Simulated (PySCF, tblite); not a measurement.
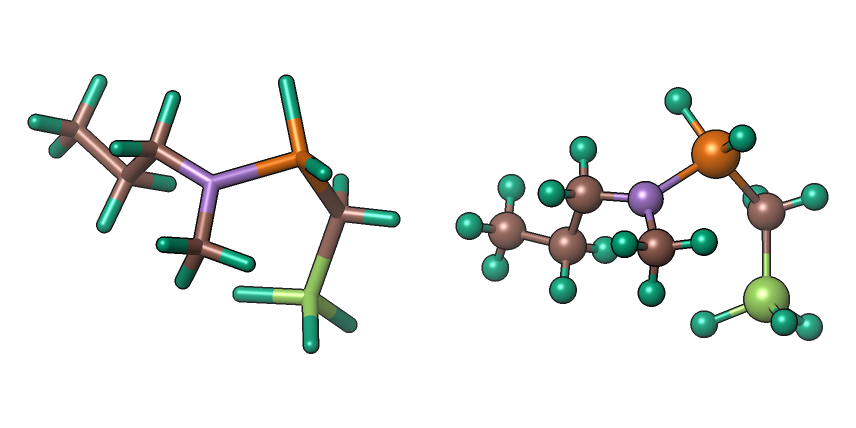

Both panels show the same species. Colours: carbon brown, oxygen purple, aluminium orange, silicon green, hydrogen teal.

Computed geometry: GFN2-xTB optimisation. A GFN2-xTB frequency run at this geometry shows a minimum.

Count the atoms of each element.

C5H17AlOSi, 25 atoms: 5 carbon, 17 hydrogen, 1 aluminium, 1 oxygen and 1 silicon.

Which point group does it belong to?

C1.

Name functional groups in it.

Among them: Si–H bond.

Give a SMILES string for it.

CCC[O+](C)[AlH2-][CH2][SiH3]

How many bonds of each kind are drawn?

12 C–H, 3 Si–H, 2 C–C, 2 C–O, 2 Al–H, 1 Al–O, 1 C–Al, 1 C–Si.

More results for the same structure follow; atom numbers are the same in all pictures, views and colours differ.

### Charges

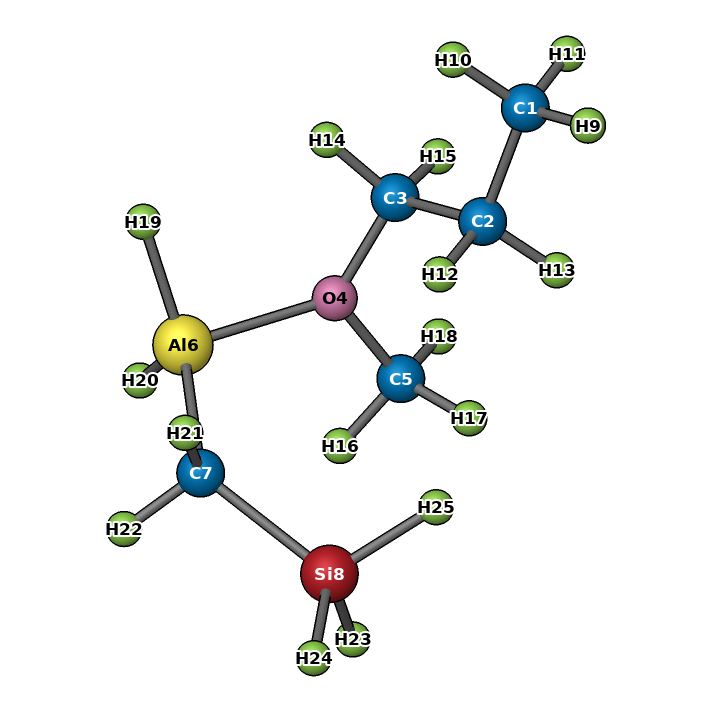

The questions are on Hirshfeld charges. A GFN2-xTB frequency run at this geometry shows a minimum. Properties computed with PBE0/pcSseg-1, gas phase (PySCF 2.14.0).

List the Hirshfeld charges.

```tsv
atom	value (e)
C1	−0.11
C2	−0.07
C3	0.03
O4	−0.04
C5	−0.01
Al6	0.35
C7	−0.32
Si8	0.28
H9	0.05
H10	0.05
H11	0.04
H12	0.05
H13	0.04
H14	0.05
H15	0.05
H16	0.06
H17	0.05
H18	0.06
H19	−0.20
H20	−0.20
H21	0.02
H22	0.03
H23	−0.09
H24	−0.09
H25	−0.09
```

### NMR shielding

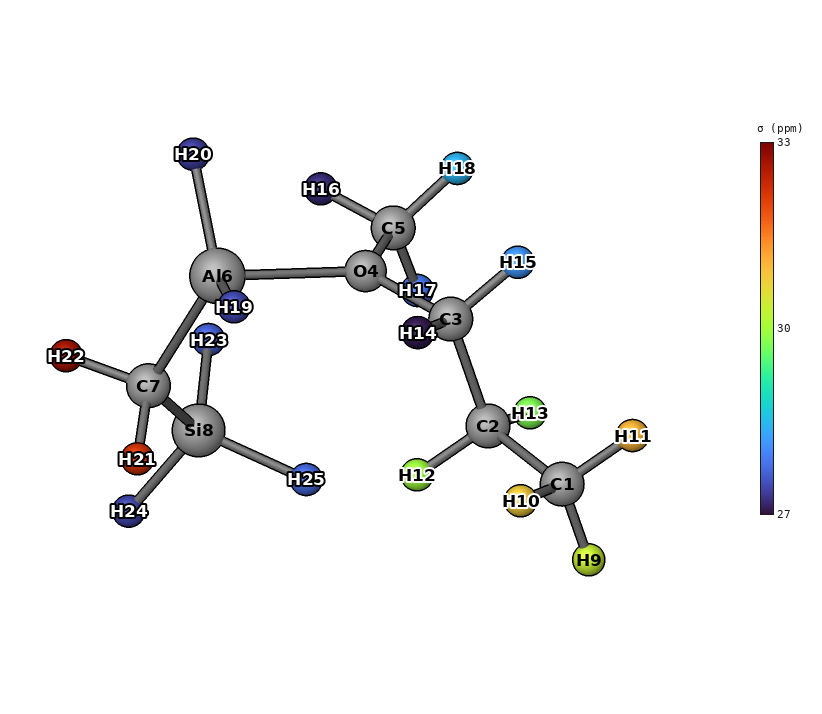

Atoms are coloured by their isotropic NMR shieldings (H only, the others grey). A GFN2-xTB frequency run at this geometry shows a minimum. Method: GIAO PBE0/pcSseg-1 NMR shielding, non-relativistic, gas phase (PySCF 2.14.0).

Which H atom is the most shielded (lowest chemical shift)?

H22 (32.64 ppm).

Which H atom is the least shielded (highest chemical shift)?

H14 (27.07 ppm).

How wide is the range of H shifts?

5.57 ppm.

Give the isotropic NMR shieldings of the H atoms atom by atom.

```
atom  σ (ppm)
  H9    30.34
 H10    30.81
 H11    31.04
 H12    29.96
 H13    29.75
 H14    27.07
 H15    28.19
 H16    27.23
 H17    27.89
 H18    28.44
 H19    27.47
 H20    27.40
 H21    32.18
 H22    32.64
 H23    27.69
 H24    27.45
 H25    27.76
```

### Electronic properties

A GFN2-xTB frequency run at this geometry shows a minimum. Method: PBE0/pcSseg-1, gas phase (PySCF 2.14.0).

What does the calculation give?

- dipole moment: 4.74 D
- HOMO energy (Kohn–Sham orbital): −7.15 eV
- LUMO energy (Kohn–Sham orbital): 0.66 eV
- HOMO–LUMO gap: 7.82 eV

### Bond orders

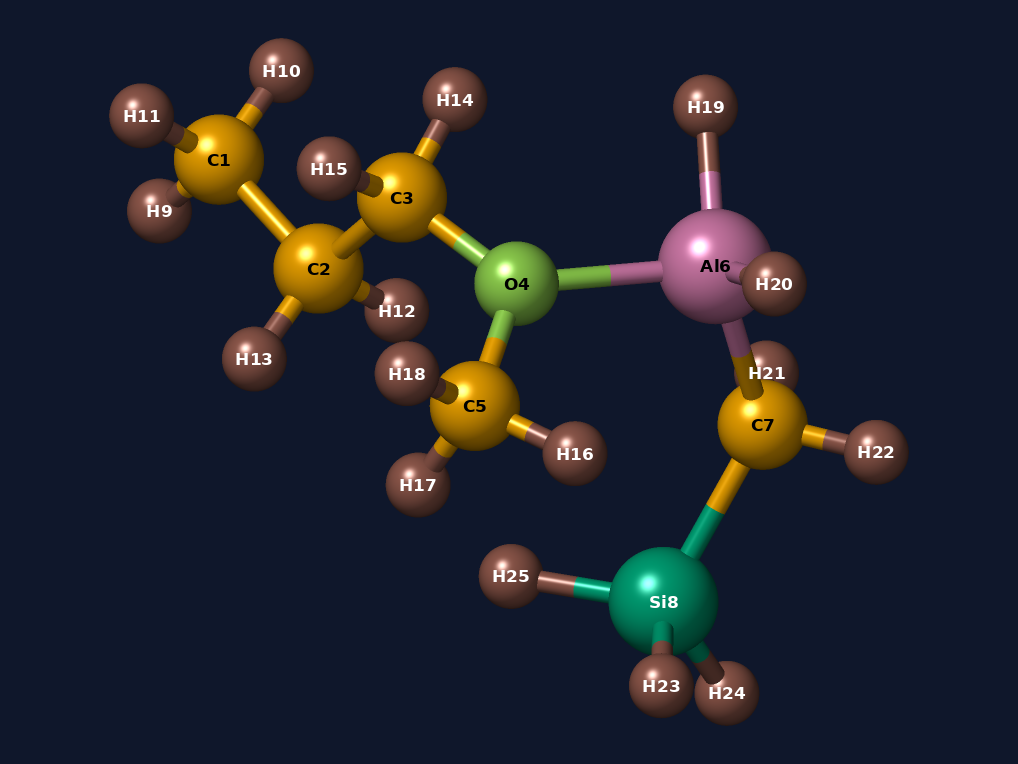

Every bond is drawn as one stick. A GFN2-xTB frequency run at this geometry shows a minimum. Computed with PBE0/pcSseg-1 (PySCF 2.14.0).

List the Mayer bond orders of C1–C2, C2–C3, C3–O4, O4–C5, O4–Al6, Al6–C7, C7–Si8 (bonds between heavy atoms, one of each equivalent set).

| bond | Mayer order | length (Å) |
| --- | --- | --- |
| C1–C2 | 1.06 | 1.524 |
| C2–C3 | 1.04 | 1.527 |
| C3–O4 | 0.79 | 1.417 |
| O4–C5 | 0.83 | 1.410 |
| O4–Al6 | 0.30 | 1.896 |
| Al6–C7 | 0.73 | 2.020 |
| C7–Si8 | 0.99 | 1.889 |

The geometry is semi-empirical. Around Al, Si such bond lengths and angles can be off by a tenth of an ångström or more and by several degrees, and values that hang on the shape move with them.

Wall-clock with 25 atoms in the input: PBE0/pcSseg-1 NMR shielding in PySCF, 2.1 min, on one thread of Arm Neoverse N1. The hosts were shared with other jobs.
